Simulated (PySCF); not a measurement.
# SiHF: EPR calculation

The run: EPR calculation of SiHF, multiplicity 3. Method and program: UKS BHandHLYP, IGLO-III on F Si, pcH-1 on H, non-relativistic, mean-field spin-orbit, GIAO (PySCF 2.14.0).

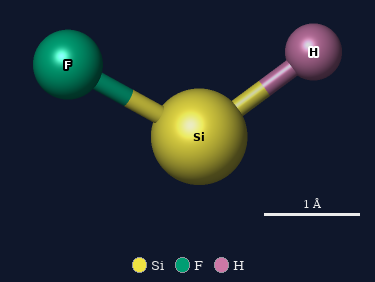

Figure 1. The structure as given in the input (ball-and-stick view, seen at a tilt).

## Summary

| quantity | value |
| --- | --- |
| outcome | converged |
| total energy | −389.889962 hartree |
| ⟨S²⟩ | 2.004 |
| isotropic g | 2.0014 |
| hardware | 1 CPU thread, shared host |
| wall time | 10 s |
| peak memory | 0.3 GiB |

## Input file
```
{"job": {"kind": "epr", "xc": "BHandHLYP"}, "charge": 0, "multiplicity": 3}
Si    -0.347850    -0.456644     0.029150
F     -0.786079     1.116603     0.069430
H      1.128488    -0.692374    -0.105237
```

The first line tells a small driver script what to run in PySCF; the rest is the geometry in Å.

Launch command:
```bash
OMP_NUM_THREADS=1 python <driver script> task.json out
```

## What the program printed
```
UKS, coarse grid
  cycle   1  E = -389.83036120  |g| = 3.89e-01
  cycle   2  E = -389.80281850  |g| = 5.40e-01
  cycle   3  E = -389.88919809  |g| = 2.66e-02
  cycle   4  E = -389.88982618  |g| = 9.93e-03
  cycle   5  E = -389.88994434  |g| = 2.93e-03
  cycle   6  E = -389.88996705  |g| = 1.16e-03
  cycle   7  E = -389.88997154  |g| = 3.98e-04
UKS, final grid
  cycle   1  E = -389.88996170  |g| = 2.20e-04
  cycle   2  E = -389.88996179  |g| = 1.32e-04
  cycle   3  E = -389.88996183  |g| = 1.14e-04
  cycle   4  E = -389.88996184  |g| = 1.35e-05
  cycle   5  E = -389.88996184  |g| = 2.28e-06
internal stability: stable
E = -389.88996184 Eh   <S^2> = 2.0038 (exact 2.0000)
g shifts (ppm)      1          2          3
  rmc          -153       -153       -153
  gc             40         25         28
  oz_so       -2229       -130         17
  total       -2342       -259       -109
hyperfine (MHz)  atom isotope    a_iso     a_fc   dipolar eigenvalues
    0  29Si    -632.83    -634.34    -78.39     -5.54     83.93
    1   19F     171.69     170.58   -127.43     45.73     81.70
    2    1H     199.77     199.76     -7.74      0.75      6.99
zero-field splitting (cm-1)  D = 0.1293  E = 0.0265  (spin-spin -0.1965, spin-orbit -0.2858)
```

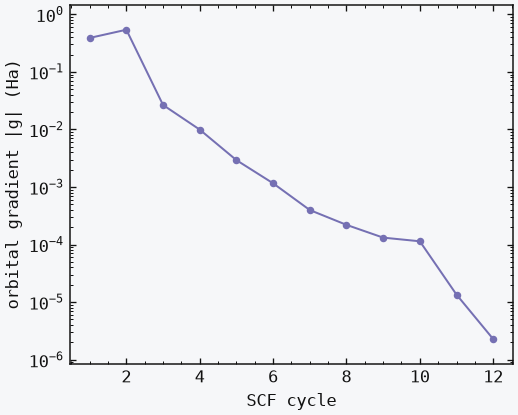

Figure 2. Convergence of the self-consistent field: orbital gradient |g| against the SCF cycle. All cycles printed in the log are drawn one after another.

Hardware used: one thread of Arm Neoverse N1. The machine was shared with other jobs.
